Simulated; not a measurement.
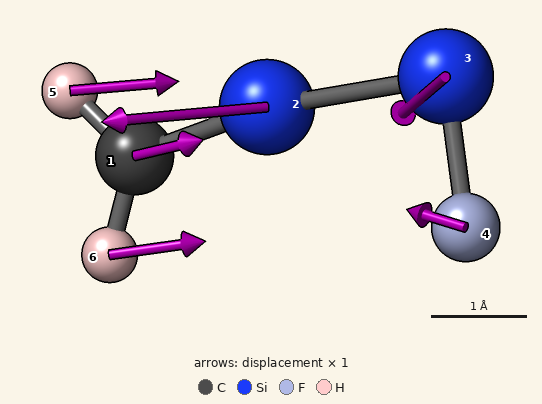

A relaxation of CH2FSi2 (charge +1). The starting structure is drawn; purple arrows show the displacements, at their true length. The two geometries are superimposed by the best rigid fit.

The picture is a ball-and-stick view, seen at a tilt.

These are results of RKS PBE0-D4/def2-TZVP, not measurements. Set-up: force threshold 0.005 eV/Å; at most 200 steps.

**What happened in the run?**

The atom that moves furthest after the best rigid fit is Si2 (1.99 Å). By element the largest moves are Si 1.99 Å, H 1.17 Å, C 0.90 Å, F 0.77 Å. Some distances before and after: C1–Si3 4.044 → 2.040 Å, Si2–Si3 2.299 → 3.308 Å, C1–H6 1.084 → 1.108 Å, C1–Si2 1.757 → 1.777 Å. New bonds form: C1–Si3 (4.04 → 2.04 Å). Bonds break: Si2–Si3 (2.30 → 3.31 Å). Among the angles between lasting bonds that change: Si2–C1–H6 123.1° → 108.3°, Si2–C1–H5 123.7° → 115.0°, H5–C1–H6 113.1° → 109.7°. After 32 accepted moves (36 points after the start) the energy has fallen by 34.8 kcal/mol. The largest force component goes from 2.9 to 0.0014 eV/Å. The line search rejected the trial steps at points 8, 14, 28, 30 of the run, counted from 0. Cost: 99 s on 2 threads of Arm Neoverse V2, on a shared host.
